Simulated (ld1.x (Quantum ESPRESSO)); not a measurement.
# Pseudopotential generation, with input and output: Zr

Zirconium (Zr, Z = 40), core [Kr], reference valence 4d2.5 5s1.5 5p0, valence charge 4. Level asked for: PAW potential, PW91, fully relativistic, made with ld1.x (Quantum ESPRESSO) 7.5.

### The input
```
 &input
   title='Zr', zed=40., rel=2, dft='PW91', iswitch=3,
   config='[Kr] 4d2.5 4f-2 5s1.5 5p0', rel_dist='average',
   nld=7, rlderiv=4.95, eminld=-2.0, emaxld=5.0, deld=0.02
 /
 &inputp
   pseudotype=3, lpaw=.true., tm=.true., lloc=3,
   nlcc=.true., new_core_ps=.true., rcore=1.95,
   which_augfun='PSQ', rmatch_augfun_nc=.true.,
   file_pseudopw='Zr.UPF', file_wfcaegen='ae.wfc', file_wfcncgen='nc.wfc', file_beta='beta', file_chi='chi', file_wfcusgen='us.wfc'
 /
7
5S  1  0   1.50   0.00  2.15  2.80  0.0
5S  1  0   0.00   0.40  2.15  2.80  0.0
5P  2  1   0.00   0.00  4.05  4.55  0.0
5P  2  1   0.00   0.20  4.05  4.55  0.0
4D  3  2   2.50   0.00  1.45  2.05  0.0
4D  3  2   0.00   1.60  1.45  2.05  0.0
4F  4  3  -2.00   0.45  4.50  4.50  0.0
 &test
   configts(1)='4d2.5 5s1.5 5p0'
 /
```

Hardware: 1 CPU thread, shared host.

Launched with:
```bash
ld1.x < Zr.in > Zr.out
```

### The program's output
```
     Program LD1 v.7.5
     --------------------------- All-electron run ----------------------------

     Zr
     dirac relativistic calculation

     atomic number is 40.00
     dft =PW91   lsd =0 sic =0 latt =0  beta=0.20 tr2=1.0E-14
     Exchange-correlation= PW91
                           (   1   4   2   2   0   0   0)
     mesh =1225 r(mesh) = 100.59681 a.u. xmin = -7.00 dx = 0.01250
     1 Ry =  13.60569312 eV, c = 137.03599908

     n l j   nl                  e(Ry)          e(Ha)          e(eV)
     Spin orbit split results
     1 0 0.5 1S 1( 2.00)     -1309.6608      -654.8304    -17818.8426
     2 0 0.5 2S 1( 2.00)      -181.3601       -90.6800     -2467.5297
     2 1 0.5 2P 1( 2.00)      -166.0288       -83.0144     -2258.9363
     2 1 1.5 2P 1( 4.00)      -159.7148       -79.8574     -2173.0312
     3 0 0.5 3S 1( 2.00)       -29.6462       -14.8231      -403.3569
     3 1 0.5 3P 1( 2.00)       -23.9379       -11.9689      -325.6916
     3 1 1.5 3P 1( 4.00)       -22.9326       -11.4663      -312.0142
     4 0 0.5 4S 1( 2.00)        -3.9256        -1.9628       -53.4105
     4 1 0.5 4P 1( 2.00)        -2.3994        -1.1997       -32.6459
     4 1 1.5 4P 1( 4.00)        -2.2696        -1.1348       -30.8789
     3 2 1.5 3D 1( 4.00)       -12.8631        -6.4316      -175.0116
     3 2 2.5 3D 1( 6.00)       -12.6795        -6.3397      -172.5133
     4 2 1.5 4D 1( 1.00)        -0.2223        -0.1112        -3.0248
     4 2 2.5 4D 1( 1.50)        -0.2135        -0.1067        -2.9047
     5 0 0.5 5S 1( 1.50)        -0.3060        -0.1530        -4.1633
     5 1 0.5 5P 1( 0.00)        -0.1032        -0.0516        -1.4043
     5 1 1.5 5P 1( 0.00)        -0.0968        -0.0484        -1.3174
     Averaged results
     1 0     1S 1( 2.00)     -1309.6608      -654.8304    -17818.8426
     2 0     2S 1( 2.00)      -181.3601       -90.6800     -2467.5297
     2 1     2P 1( 6.00)      -161.8195       -80.9097     -2201.6662
     3 0     3S 1( 2.00)       -29.6462       -14.8231      -403.3569
     3 1     3P 1( 6.00)       -23.2677       -11.6339      -316.5733
     4 0     4S 1( 2.00)        -3.9256        -1.9628       -53.4105
     4 1     4P 1( 6.00)        -2.3128        -1.1564       -31.4679
     3 2     3D 1(10.00)       -12.7529        -6.3765      -173.5126
     4 2     4D 1( 2.50)        -0.2170        -0.1085        -2.9528
     5 0     5S 1( 1.50)        -0.3060        -0.1530        -4.1633
     5 1     5P 1( 0.00)        -0.0990        -0.0495        -1.3464

     final scf error:  8.4E-15 reached in  35 iterations

     Etot =   -7199.194436 Ry,   -3599.597218 Ha,  -97950.030224 eV

     Ekin =    7439.756359 Ry,    3719.878179 Ha,  101223.041929 eV
     Encl =  -17375.729808 Ry,   -8687.864904 Ha, -236408.847561 eV
     Eh   =    2966.384038 Ry,    1483.192019 Ha,   40359.710912 eV
     Exc  =    -229.605025 Ry,    -114.802512 Ha,   -3123.935504 eV

     normalization and overlap integrals

     s(1S/1S) =  1.000000  <r> =   0.0371  <r2> =    0.0019  r(max) =   0.0241
     s(2S/2S) =  1.000000  <r> =   0.1623  <r2> =    0.0311  r(max) =   0.1368
     s(2P/2P) =  1.000000  <r> =   0.1386  <r2> =    0.0236  r(max) =   0.1066
     s(2P/2P) =  1.000000  <r> =   0.1430  <r2> =    0.0250  r(max) =   0.1107
     s(3S/3S) =  1.000000  <r> =   0.4583  <r2> =    0.2410  r(max) =   0.4060
     s(3P/3P) =  1.000000  <r> =   0.4550  <r2> =    0.2415  r(max) =   0.3960
     s(3P/3P) =  1.000000  <r> =   0.4654  <r2> =    0.2525  r(max) =   0.4060
     s(4S/4S) =  1.000000  <r> =   1.2147  <r2> =    1.6750  r(max) =   1.0764
     s(4P/4P) =  1.000000  <r> =   1.3523  <r2> =    2.1025  r(max) =   1.1602
     s(4P/4P) =  1.000000  <r> =   1.3842  <r2> =    2.2035  r(max) =   1.1896
     s(3D/3D) =  1.000000  <r> =   0.4505  <r2> =    0.2456  r(max) =   0.3451
     s(3D/3D) =  1.000000  <r> =   0.4540  <r2> =    0.2494  r(max) =   0.3495
     s(4D/4D) =  1.000000  <r> =   2.3812  <r2> =    7.2091  r(max) =   1.6058
     s(4D/4D) =  1.000000  <r> =   2.4154  <r2> =    7.4302  r(max) =   1.6260
     s(5S/5S) =  1.000000  <r> =   3.8064  <r2> =   16.6149  r(max) =   3.1935
     s(5P/5P) =  1.000000  <r> =   5.3231  <r2> =   33.0789  r(max) =   4.2044
     s(5P/5P) =  1.000000  <r> =   5.4649  <r2> =   34.8343  r(max) =   4.3108

     ------------------------ End of All-electron run ------------------------

     --------------------- Generating PAW atomic setup --------------------

      Generating local pot.: lloc=3, j= 2.50, matching radius rcloc =   4.5000

      Generating local pot.: lloc=3, j= 3.50, matching radius rcloc =   4.5000

      Computing core charge for nlcc:

       r > 1.96 : true rho core
      Core charge pseudized with two Bessel functions
      Integrated core pseudo-charge :   9.96

     Fully relativistic calculation: |psi|^2

     Wfc 5S LC norm =  0.99997391 SC norm =  0.00002563 missing  0.00000046
     Speed at rcutus      0.432 a.u.,  v/c =  0.003155,  (v/c)^2 =  0.00000996

     Wfc 5P LC norm =  0.99998707 SC norm =  0.00001287 missing  0.00000006
     Speed at rcutus      0.227 a.u.,  v/c =  0.001656,  (v/c)^2 =  0.00000274

     Wfc 5P LC norm =  0.99998774 SC norm =  0.00001103 missing  0.00000123
     Speed at rcutus      0.228 a.u.,  v/c =  0.001663,  (v/c)^2 =  0.00000277

     Wfc 4D LC norm =  0.99992668 SC norm =  0.00007332 missing  0.00000001
     Speed at rcutus      0.826 a.u.,  v/c =  0.006031,  (v/c)^2 =  0.00003638

     Wfc 4D LC norm =  0.99992840 SC norm =  0.00007135 missing  0.00000026
     Speed at rcutus      0.826 a.u.,  v/c =  0.006029,  (v/c)^2 =  0.00003634
      Wfc-us  5S rcutus= 2.818  Estimated cut-off energy=    15.26 Ry
      Wfc-us  5S rcutus= 2.818  Estimated cut-off energy=     6.27 Ry
      Wfc-us  5P rcutus= 4.532  Estimated cut-off energy=     3.70 Ry
      Wfc-us  5P rcutus= 4.532  Estimated cut-off energy=     3.68 Ry
      Wfc-us  5P rcutus= 4.532  Estimated cut-off energy=     4.47 Ry
      Wfc-us  5P rcutus= 4.532  Estimated cut-off energy=     4.38 Ry
      Wfc-us  4D rcutus= 2.036  Estimated cut-off energy=    27.26 Ry
      Wfc-us  4D rcutus= 2.036  Estimated cut-off energy=    27.23 Ry
      Wfc-us  4D rcutus= 2.036  Estimated cut-off energy=    38.43 Ry
      Wfc-us  4D rcutus= 2.036  Estimated cut-off energy=    38.02 Ry

     Required augmentation: PSQ   radius:    4.550000

     Q pseudized with Bessel functions
     Expected ecutrho=     203.5503 due to l1=  2   l2=  2

 %%%%%%%%%%%%%%%%%%%%%%%%%%%%%%%%%%%%%%%%%%%%%%%%%%%%%%%%%%%%%%%%%%%%%%%%%%%%%%
     Error in routine new_paw_hamiltonian (1):
     negative rho
 %%%%%%%%%%%%%%%%%%%%%%%%%%%%%%%%%%%%%%%%%%%%%%%%%%%%%%%%%%%%%%%%%%%%%%%%%%%%%%

     stopping ...
```

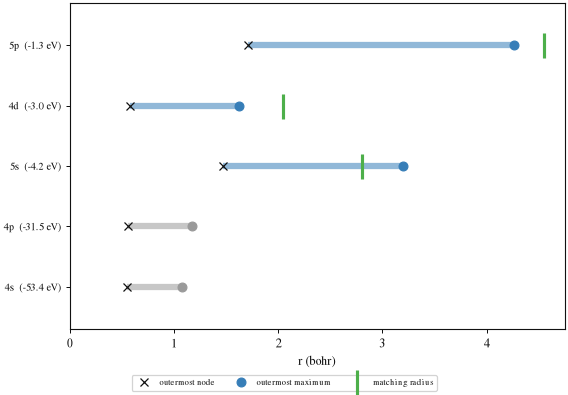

**Figure 1.** Outer shells of the all-electron reference atom: each bar runs from the outermost node (or the nucleus) to the outermost maximum of u(r); the tick is the radius chosen for the pseudo-wave. Shells without a tick have no pseudo-wave of their own. Levels, nodes and maxima are from ld1.x, scalar-relativistic.

- Radii against the shells: 5s: 2.80 bohr, between node and maximum; 4d: 2.05 bohr, outside the maximum; 5p: 4.55 bohr, outside the maximum.

### Outcome

```tsv
quantity	value
outcome	ended with an error
wall time	0.96 s
```

### What went wrong

The generator stopped with the message “new_paw_hamiltonian: negative rho”. In words: the spherical valence density built from the smooth waves and the augmentation charge turned negative at some radius.
